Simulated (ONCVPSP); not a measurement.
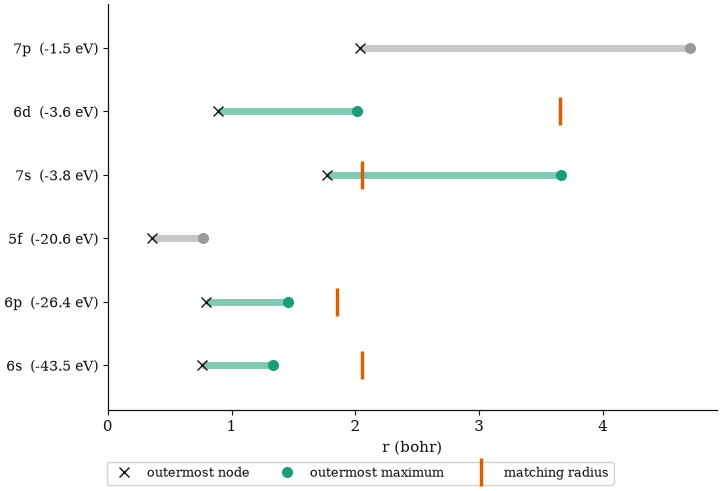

**Figure 1.** Outer shells of the all-electron reference atom: each bar runs from the outermost node (or the nucleus) to the outermost maximum of u(r); the tick is the radius chosen for the pseudo-wave. Shells without a tick have no pseudo-wave of their own. Levels, nodes and maxima are from ld1.x, non-relativistic.

- Radii against the shells: 6s: 2.05 bohr, outside the maximum; 6p: 1.85 bohr, outside the maximum; 7s: 2.05 bohr, between node and maximum; 6d: 3.65 bohr, outside the maximum.

# Pseudopotential generation, with input and output: Md

- system: mendelevium (Md, Z = 101), core [Xe] 4f14 5d10 5f12, reference valence 6s2 6p6 6d1 7s2, valence charge 11.
- method: ONCV potential, LDA (Perdew-Wang 92), non-relativistic, made with ONCVPSP 4.0.1

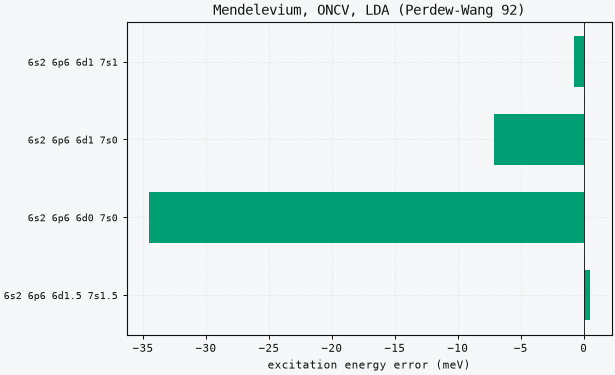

**Figure 2.** Errors, all-electron minus pseudo, of the energies of valence configurations relative to the unpolarised reference 6s2 6p6 6d1 7s2.

- Worst configuration: 6s2 6p6 6d0 7s0 (charge +3): the error is -35 meV on an all-electron energy of +37.88 eV relative to the reference, or 0.091 %.
- Configurations within 10 meV and within 50 meV: 3 and 4 of 4.

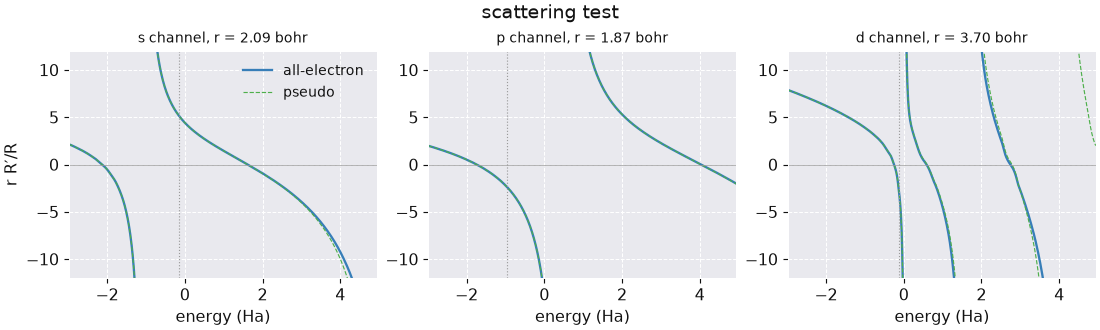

**Figure 3.** Logarithmic derivatives r R′/R at the test radius against energy, all-electron atom (solid) and pseudo-atom (dashed). Here R(r) is the radial function. The dotted line marks the reference energy of the channel. Not drawn: f: not judged.

- Ghost states: the plot shows none: pseudo and all-electron curves have the same branches in all channels drawn. The separate test gives: no bound ghost flagged; GHOST(+) flagged for s at 154.1 eV (flags above 300 eV left out).
- Zeros of the logarithmic derivative: s: all-electron -2.1 and 1.6 Ha, pseudo -2.1 and 1.6 Ha; p: all-electron -1.7 and 4.0 Ha, pseudo -1.7 and 4.0 Ha; d: all-electron -0.2, 0.6 and 2.8 Ha, pseudo -0.2, 0.6 and 2.8 Ha.

These pictures come from the run below.

**The input**
```
# ATOM AND REFERENCE CONFIGURATION
# atsym  z   nc   nv     iexc    psfile
  Md 101.00   14    4  -001012      upf
#
#   n    l    f
    1    0    2.00
    2    0    2.00
    2    1    6.00
    3    0    2.00
    3    1    6.00
    3    2   10.00
    4    0    2.00
    4    1    6.00
    4    2   10.00
    4    3   14.00
    5    0    2.00
    5    1    6.00
    5    2   10.00
    5    3   12.00
    6    0    2.00
    6    1    6.00
    6    2    1.00
    7    0    2.00
#
# PSEUDOPOTENTIAL AND OPTIMIZATION
# lmax
    2
#
#   l,   rc,      ep,       ncon, nbas, qcut
    0    2.05    0.00    4    8    5.70
    1    1.85    0.00    5   10    5.30
    2    3.65    0.00    4    9    4.50
#
# LOCAL POTENTIAL
# lloc, lpopt,  rc(5),   dvloc0
    4    2    1.55    0.00
#
# VANDERBILT-KLEINMAN-BYLANDER PROJECTORs
# l, nproj, debl
    0    2    3.90
    1    3    0.80
    2    1    1.20
#
# MODEL CORE CHARGE
# icmod, fcfact, rcfact
    1    0.65    0.00
#
# LOG DERIVATIVE ANALYSIS
# epsh1, epsh2, depsh
   -3.00    5.00    0.02
#
# OUTPUT GRID
# rlmax, drl
    6.00    0.01
#
# TEST CONFIGURATIONS
# ncnf
    4
# nvcnf
#   n    l    f
    4
    6    0    2.00
    6    1    6.00
    6    2    1.00
    7    0    1.00
#
    4
    6    0    2.00
    6    1    6.00
    6    2    1.00
    7    0    0.00
#
    4
    6    0    2.00
    6    1    6.00
    6    2    0.00
    7    0    0.00
#
    4
    6    0    2.00
    6    1    6.00
    6    2    1.50
    7    0    1.50
#
```

The log's header says scalar-relativistic, as this program prints it for non-relativistic runs too.

Run as:
```bash
oncvpspnr.x < Md.dat > Md.out
```

**The program's output (extracts)**
```
ONCVPSP  (Optimized Norm-Conservinng Vanderbilt PSeudopotential)
scalar-relativistic version 4.0.1

#   n    l    f        energy (Ha)
    1    0    2.00    -4.4790809E+03
    2    0    2.00    -7.9174453E+02
    2    1    6.00    -7.6864051E+02
    3    0    2.00    -2.0560701E+02
    3    1    6.00    -1.9402555E+02
    3    2   10.00    -1.7231229E+02
    4    0    2.00    -5.4293106E+01
    4    1    6.00    -4.8762841E+01
    4    2   10.00    -3.8380962E+01
    4    3   14.00    -2.3838421E+01
    5    0    2.00    -1.1918584E+01
    5    1    6.00    -9.6443626E+00
    5    2   10.00    -5.5893066E+00
    5    3   12.00    -7.5806627E-01
    6    0    2.00    -1.5996080E+00
    6    1    6.00    -9.7119683E-01
    6    2    1.00    -1.3192538E-01
    7    0    2.00    -1.4101572E-01

Reference configufation results
  iterations    26
  all-electron total energy (Ha)   -3.20241793D+04

Begin loop to  construct optimized pseudo wave functions
and semi-local pseudopoentials for all angular momenta

Calculating optimized projector #   1

 for l=   0

    Fraction of norm inside rc  0.886243
    Optimizing pswf for qcut=   5.69 a_B^-1,  ecut=  16.19 Ha
    Residual kinetic energy error=  1.15D-05 Ha

    Energy error per electron        Cutoff
         Ha          eV             Ha
         0.01000     0.27211        9.62
         0.00100     0.02721       12.34
         0.00010     0.00272       14.27
         0.00001     0.00027       17.66

Calculating optimized projector #   2

 for l=   0

    Fraction of norm inside rc  0.042747
    Optimizing pswf for qcut=   5.69 a_B^-1,  ecut=  16.19 Ha
    Residual kinetic energy error=  4.69D-06 Ha

    Energy error per electron        Cutoff
         Ha          eV             Ha
         0.01000     0.27211        7.25
         0.00100     0.02721       10.84
         0.00010     0.00272       13.40
         0.00001     0.00027       15.73

WARNING wellstate: negative energy specified for n= 7 l=  1
WARNING scattering state with energy  0.25000000
WARNING will be used for the first projector

   Wellstate for l =  1  n =  7
     eigenvalue =   0.2500
     asymptotic potential =   0.7500
     half-point radius =  4.2950

   Wellstate for l =  1  n =  8
     eigenvalue =   1.0500
     asymptotic potential =   1.5500
     half-point radius =  4.8732

Calculating optimized projector #   1

 for l=   1

    Fraction of norm inside rc  0.672316
    Optimizing pswf for qcut=   5.30 a_B^-1,  ecut=  14.03 Ha
    Residual kinetic energy error=  1.57D-03 Ha

    Energy error per electron        Cutoff
         Ha          eV             Ha
         0.01000     0.27211       10.35
         0.00100     0.02721       17.39
         0.00010     0.00272       86.75
         0.00001     0.00027      101.11

Calculating optimized projector #   2

 for l=   1

    Fraction of norm inside rc  0.102718
    Optimizing pswf for qcut=   5.30 a_B^-1,  ecut=  14.03 Ha
    Residual kinetic energy error=  7.13D-04 Ha

    Energy error per electron        Cutoff
         Ha          eV             Ha
         0.01000     0.27211        8.29
         0.00100     0.02721       13.46
         0.00010     0.00272       26.32
         0.00001     0.00027       79.07

Calculating optimized projector #   3

 for l=   1

    Fraction of norm inside rc  0.068892
    Optimizing pswf for qcut=   5.30 a_B^-1,  ecut=  14.03 Ha
    Residual kinetic energy error=  1.01D-03 Ha

    Energy error per electron        Cutoff
         Ha          eV             Ha
         0.01000     0.27211        8.93
         0.00100     0.02721       14.04
         0.00010     0.00272       27.42
         0.00001     0.00027       71.89

Calculating optimized projector #   1

 for l=   2

    Fraction of norm inside rc  0.808097
    Optimizing pswf for qcut=   4.50 a_B^-1,  ecut=  10.11 Ha
    Residual kinetic energy error=  4.32D-08 Ha

    Energy error per electron        Cutoff
         Ha          eV             Ha
         0.01000     0.27211        4.60
         0.00100     0.02721        6.15
         0.00010     0.00272        7.28
         0.00001     0.00027        8.27

Construct Vanderbilt / Kleinmman-Bylander projectors

B matrix Hermiticity error, ll=   0
   1   2    8.9554E-09

  Orthonormal projector coefficients  6.6359E+00  7.3323E-01

B matrix Hermiticity error, ll=   1
   1   2    6.2585E-10
   1   3   -4.6003E-09
   2   3    7.6802E-10

  Orthonormal projector coefficients  1.1488E+02  5.2848E+00  1.0937E+00

Model core correction analysis
  based on d2Exc/dn_idn_j

d2excae - all-electron derivatives

   -1.915258D-02   -1.798364D-02   -9.111526D-03   -1.564176D-03
   -1.798360D-02   -1.820237D-02   -1.154792D-02   -2.475297D-03
   -9.111403D-03   -1.154767D-02   -1.434864D-02   -7.179682D-03
   -1.564120D-03   -2.475110D-03   -7.179361D-03   -6.894778D-03

d2excps - pseudofunction derivatives with no core correction

   -3.454548D-02   -2.943670D-02   -1.227239D-02   -2.706675D-03
   -2.943735D-02   -2.736421D-02   -1.460085D-02   -3.300033D-03
   -1.227257D-02   -1.460071D-02   -1.643214D-02   -7.674397D-03
   -2.706791D-03   -3.299893D-03   -7.674161D-03   -7.148172D-03

rms 2nd derivative error    6.278601E-03

Polynomial model core charge

d2excps - pseudofunction derivatives with core correction

   -1.907428D-02   -1.807322D-02   -9.105052D-03   -1.583891D-03
   -1.807316D-02   -1.847701D-02   -1.167317D-02   -2.486509D-03
   -9.104898D-03   -1.167287D-02   -1.479848D-02   -7.264466D-03
   -1.583834D-03   -2.486322D-03   -7.264176D-03   -6.891918D-03

rms 2nd derivative error    1.472309E-04

Pseudoatom total energy  -34.955788

Diagnostic tests using Vanderbilt-Kleinman-Bylander pseudopotentials
  1 or more projectors used as specified by nproj input data

   l    rcore       rmatch      e in        delta e   norm test  slope test

   0   2.0610139   2.1235908  -1.5996080   0.0000002   1.0000001   1.0000003
   0   2.0610139   2.1235908  -0.1410157  -0.0000000   1.0000000   1.0000000

   1   1.8506201   1.9068089  -0.9711968   0.0000000   1.0000000   1.0000000
   1   1.8506201   1.9068089   0.2500000  -0.0000000   1.0000000   1.0000000
   1   1.8506201   1.9068089   1.0500000  -0.0000000   1.0000000   1.0000000

   2   3.6600505   3.7711776  -0.1319254  -0.0000000   1.0000000   0.9999998

 Testing for bound ghosts
   n   l    E NL Schr. Eq   E Basis Diag.   E Cutoff

   1   0       -1.599608       -1.599607     62.09
   2   0       -0.141016       -0.087650     62.09

   2   1       -0.971197       -0.971068    180.21

   3   2       -0.131925       -0.131848     25.76

 Testing for highly-localized positive-energy ghosts
       l    <radius>/rc     E Basis Diag.   E Cutoff

       0        0.494516        5.664367     62.09  WARNING - GHOST(+)

       1        0.415492      206.596765    180.21  WARNING - GHOST(+)

Test configuration 0

   n   l     f        eae           eps        diff
   1   0  2.0000-4479.08089599
   2   0  2.0000 -791.74453237
   2   1  6.0000 -768.64050848
   3   0  2.0000 -205.60700847
   3   1  6.0000 -194.02554780
   3   2 10.0000 -172.31229177
   4   0  2.0000  -54.29310640
   4   1  6.0000  -48.76284073
   4   2 10.0000  -38.38096152
   4   3 14.0000  -23.83842077
   5   0  2.0000  -11.91858412
   5   1  6.0000   -9.64436257
   5   2 10.0000   -5.58930658
   5   3 12.0000   -0.75806627
   6   0  2.0000   -1.59960796   -1.59960774    2.18D-07
   6   1  6.0000   -0.97119683   -0.97119683    0.00D+00
   6   2  1.0000   -0.13192538   -0.13192541   -2.37D-08
   7   0  2.0000   -0.14101572   -0.14101573   -2.41D-09

    Total energies and differences
      AE_ref= -3.20241793D+04  AE_tst= -3.20241793D+04  dif=  0.00D+00
      PS_ref= -3.49557883D+01  PS_tst= -3.49557883D+01  dif=  4.26D-14
      PSP excitation error= -4.26D-14

Test configuration 1

   n   l     f        eae           eps        diff
   1   0  2.0000-4479.30528347
   2   0  2.0000 -791.96846302
   2   1  6.0000 -768.86447479
   3   0  2.0000 -205.83088108
   3   1  6.0000 -194.24942343
   3   2 10.0000 -172.53615063
   4   0  2.0000  -54.51699556
   4   1  6.0000  -48.98672990
   4   2 10.0000  -38.60484540
   4   3 14.0000  -24.06229773
   5   0  2.0000  -12.14233618
   5   1  6.0000   -9.86810405
   5   2 10.0000   -5.81300918
   5   3 12.0000   -0.98153584
   6   0  2.0000   -1.82254658   -1.82339060   -8.44D-04
   6   1  6.0000   -1.19343056   -1.19404103   -6.10D-04
   6   2  1.0000   -0.34152848   -0.34169729   -1.69D-04
   7   0  1.0000   -0.32077420   -0.32085869   -8.45D-05

    Total energies and differences
      AE_ref= -3.20241793D+04  AE_tst= -3.20239501D+04  dif=  2.29D-01
      PS_ref= -3.49557883D+01  PS_tst= -3.47266183D+01  dif=  2.29D-01
      PSP excitation error= -2.81D-05

Test configuration 2

   n   l     f        eae           eps        diff
   1   0  2.0000-4479.56601537
   2   0  2.0000 -792.22843710
   2   1  6.0000 -769.12451587
   3   0  2.0000 -206.09067345
   3   1  6.0000 -194.50922350
   3   2 10.0000 -172.79593790
   4   0  2.0000  -54.77680487
   4   1  6.0000  -49.24653972
   4   2 10.0000  -38.86464857
   4   3 14.0000  -24.32208298
   5   0  2.0000  -12.40189768
   5   1  6.0000  -10.12765129
   5   2 10.0000   -6.07250132
   5   3 12.0000   -1.24057498
   6   0  2.0000   -2.08034443   -2.08301878   -2.67D-03
   6   1  6.0000   -1.44953285   -1.45153915   -2.01D-03
   6   2  1.0000   -0.57812255   -0.57881172   -6.89D-04

    Total energies and differences
      AE_ref= -3.20241793D+04  AE_tst= -3.20235340D+04  dif=  6.45D-01
      PS_ref= -3.49557883D+01  PS_tst= -3.43102284D+01  dif=  6.46D-01
      PSP excitation error= -2.62D-04

Test configuration 3

   n   l     f        eae           eps        diff
   1   0  2.0000-4479.97610594
   2   0  2.0000 -792.63946351
   2   1  6.0000 -769.53567592
   3   0  2.0000 -206.49973504
   3   1  6.0000 -194.91834563
   3   2 10.0000 -173.20545689
   4   0  2.0000  -55.18559505
   4   1  6.0000  -49.65534189
   4   2 10.0000  -39.27351194
   4   3 14.0000  -24.73079952
   5   0  2.0000  -12.81042537
   5   1  6.0000  -10.53625780
   5   2 10.0000   -6.48131671
   5   3 12.0000   -1.64785603
   6   0  2.0000   -2.47943777   -2.48583374   -6.40D-03
   6   1  6.0000   -1.83945689   -1.84458278   -5.13D-03

    Total energies and differences
      AE_ref= -3.20241793D+04  AE_tst= -3.20227871D+04  dif=  1.39D+00
      PS_ref= -3.49557883D+01  PS_tst= -3.35623470D+01  dif=  1.39D+00
      PSP excitation error= -1.27D-03

Test configuration 4

   n   l     f        eae           eps        diff
   1   0  2.0000-4479.04284066
   2   0  2.0000 -791.70576595
   2   1  6.0000 -768.60175700
   3   0  2.0000 -205.56859151
   3   1  6.0000 -193.98712427
   3   2 10.0000 -172.27376743
   4   0  2.0000  -54.25470359
   4   1  6.0000  -48.72443625
   4   2 10.0000  -38.34254003
   4   3 14.0000  -23.80003255
   5   0  2.0000  -11.87996025
   5   1  6.0000   -9.60569566
   5   2 10.0000   -5.55051008
   5   3 12.0000   -0.71926492
   6   0  2.0000   -1.56191856   -1.56173700    1.82D-04
   6   1  6.0000   -0.93549577   -0.93526128    2.34D-04
   6   2  1.5000   -0.10814436   -0.10816916   -2.48D-05
   7   0  1.5000   -0.12949959   -0.12946712    3.25D-05

    Total energies and differences
      AE_ref= -3.20241793D+04  AE_tst= -3.20241716D+04  dif=  7.69D-03
      PS_ref= -3.49557883D+01  PS_tst= -3.49481170D+01  dif=  7.67D-03
      PSP excitation error=  1.74D-05
```

**Key numbers**

- outcome: generated
- cutoffs needed: 17 Ha and 87 Ha (the cutoffs at which the residual kinetic energy of the hardest occupied pseudo-wave falls to 1 and 0.1 mHa per electron)
- ghost test: no bound ghost flagged; GHOST(+) flagged for s at 154.1 eV (flags above 300 eV left out)
- largest excitation error: -35 meV (all-electron minus pseudo) for 6s2 6p6 6d0 7s0, out of 4 test configurations
- rms error of d²Exc/dni dnj: 6.28 mHa without and 0.15 mHa with the model core
- range over which the phases arctan(r R′/R) at the test radius agree within 0.05 rad (a looser test near the poles than one of phase shifts): s: over the whole range computed; p: over the whole range computed; d: up to about 0.5 Ha; f: not judged, local potential alone
- hardware: 1 CPU thread, shared host
- wall time: 9 s

**Remarks**

Warnings of the program, in the generation or the tests: wellstate: negative energy specified for n= 7 l= 1. The open f shell is frozen into the core, so the potential fits one valence alone and carries no f magnetism.
